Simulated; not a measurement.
**Ca3Cl2: a trial structure relaxed**

Where does Ca3Cl2 go from the start given, anti-A-type sesquioxide type (P-3m1, No. 164)?

Program: an electronic-structure code. Level of theory: DFT PBE, scalar-relativistic, plane waves, PAW. These are calculated values, not measurements.

1 further run of the same task is left out (it didn't finish).

## (1) Starting point

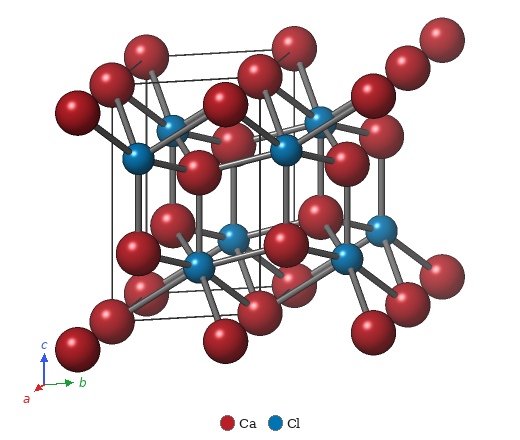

The starting structure, seen slightly off an axis (calcium red, chlorine blue). 2×2×1 cells are drawn. Atoms on the faces are drawn again on the opposite ones.

Structure file:

```xyz
5
Lattice="4.6263 0.0000 0.0000 -2.3131 4.0065 0.0000 0.0000 0.0000 7.1977" Properties=species:S:1:pos:R:3 pbc="T T T"
Ca    0.0000    0.0000    0.0000
Ca    0.0000    2.6710    4.6425
Ca    2.3131    1.3355    2.5552
Cl    0.0000    2.6710    1.7634
Cl    2.3131    1.3355    5.4343
```

## (2) A first look at the start

input.yaml reads:

```yaml
crystal:
  lattice:
    - [4.626273698, 0.0, 0.0]
    - [-2.313136849, 4.0064705473, 0.0]
    - [0.0, 0.0, 7.1977303982]
  atoms:
    - { symbol: Ca, position: [0.0, 0.0, 0.0] }
    - { symbol: Ca, position: [0.3333333333, 0.6666666667, 0.645] }
    - { symbol: Ca, position: [0.6666666667, 0.3333333333, 0.355] }
    - { symbol: Cl, position: [0.3333333333, 0.6666666667, 0.245] }
    - { symbol: Cl, position: [0.6666666667, 0.3333333333, 0.755] }
basis:
  ecutwfc: 420
kpoints:
  mp_grid: { grid: [6, 6, 4] }
hamiltonian:
  xc: pbe
scf:
  occupations: { method: gaussian, width: 0.1 }
  lower_state_search: "off"
output:
  forces: true
  stress: true
  eigenvalues: true
```

Command:

```console
dft run input.yaml --threads 1 --pin off --max-ram 2560MiB --backend cpu --events-out ev --progress --plain --runs-dir out
```

Log, cut to the lines that bear on the results:

```text
Warning: RAYON_NUM_THREADS=1 ignored (pool sized by the plan → 1); use --threads N
[...]
Pseudopotentials: kind: paw
Pseudopotential: Ca, paw, valence charge 10, recommended cutoff 420 eV (normal), Ca.paw
Pseudopotential: Cl, paw, valence charge 7, recommended cutoff 420 eV (normal), Cl.paw
Functional definition: PBE
[...]
Crystal: 5 atoms, lattice volume = 133.410 Å³
Basis set: ecut = 420 eV, 2647 PW (Γ), exchange–correlation on 64×64×100 points (8 copies of the dense FFT grid, shifted against one another)
Bands: 27, of which v1, the nominal top of the filled ones, is band 22 counted from 1 (21 counted from 0)
Symmetry: 12 space group operations
Space group: P-3m1 (ITA 164), of the structure as read, at distance tolerance 5.1e-5 Å
[...]
SCF converged after 7 iterations
Free energy (F): -7613.381364 eV
[...]
E sigma→0 (E₀):  -7613.359381 eV
Entropy (-TS):   -0.043965 eV (-8.793 meV/atom)
Fermi energy:    8.311359 eV
[...]
--- Forces (eV/Å), atoms counted from 1 ---
  atom   1  Ca     0.00000000     0.00000000     0.00000000
  atom   2  Ca     0.00000000    -0.00000000     0.11958259
  atom   3  Ca    -0.00000000     0.00000000    -0.11958259
  atom   4  Cl     0.00000000    -0.00000000    -0.16569667
  atom   5  Cl    -0.00000000     0.00000000     0.16569667
[...]
--- Stress (GPa, compression-positive) ---
        2.141918       0.000000       0.000000
        0.000000       2.141918      -0.000000
        0.000000      -0.000000       6.593293
  P = ⅓ Tr σ = 3.6257 GPa (36.257 kbar)
--- Band table (eV; the first three rows and the last of 24) ---
[... band rows left out ...]
[...]
```

It took 2.4 s on 1 thread of Intel Xeon 6975P-C (Granite Rapids), shared host; peak memory 0.4 GiB.

Read-out: pressure 3.6 GPa, largest force 0.17 eV/Å, gap on this mesh none (metal). The gap decides the next run's mesh: 12×12×6 points.

(Continued in part 2 of 3.)
